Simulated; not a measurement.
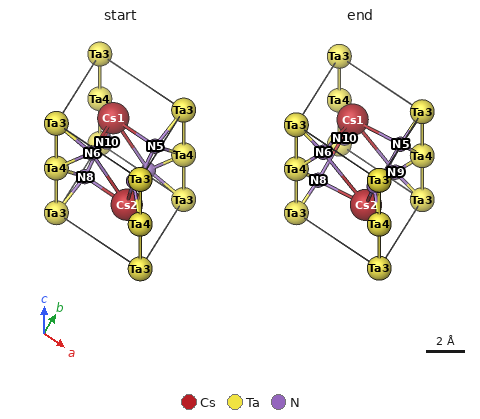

The structure of crystalline CsTaN₃ (a generated structure, set up in P6_3/mmc) (coarse preliminary run) before (left) and after (right) a relaxation, at one scale.

Style: ball-and-stick. Shown: the cell of the calculation, from a free direction.

Method: DFT PBE, scalar-relativistic, plane waves, PAW. Settings: plane-wave cutoff 420 eV; k-point mesh 3 × 3 × 4; occupations gaussian; smearing width 0.1 eV; no spin polarisation; cell and atoms relaxed; force threshold 0.04 eV/Å; at most 70 steps.

Describe what moved and what it gained.

The energy falls by 9.317 eV per cell of the calculation in 5 accepted moves (6 points after the start). Largest force component: 4.8 eV/Å at the start, 0.019 eV/Å at the end. Pressure: −18.03 GPa at the start and −0.11 GPa at the end. At 1 point the geometry stayed and the basis and grid were re-selected for the new cell (energy shift of 11.8 meV per cell of the calculation at most each time). The largest moves relative to the cell, 0.44 Å, are those of N atoms. Cs and Ta stay in place. The volume changes by −3.8 %, with a = b 6.861 → 6.785 Å (−1.1 %), c 5.763 → 5.669 Å (−1.6 %). Some distances before and after: N–Ta 2.449 → 2.074 Å, Cs–N 3.496 → 3.716 Å, Ta–Ta 2.881 → 2.834 Å, Cs–N 3.430 → 3.421 Å. Among the angles between lasting bonds that change: Cs–N–Cs 180.0° → 165.1°, Ta–N–Ta 72.1° → 86.2°, Cs–N–Ta 160.5° → 173.4°. The space group stays P6_3/mmc (No. 194). Cost: 45 s on 1 thread of Intel(R) Xeon(R) Processor @ 2.70GHz, on a shared host, peak memory 0.53 GiB.
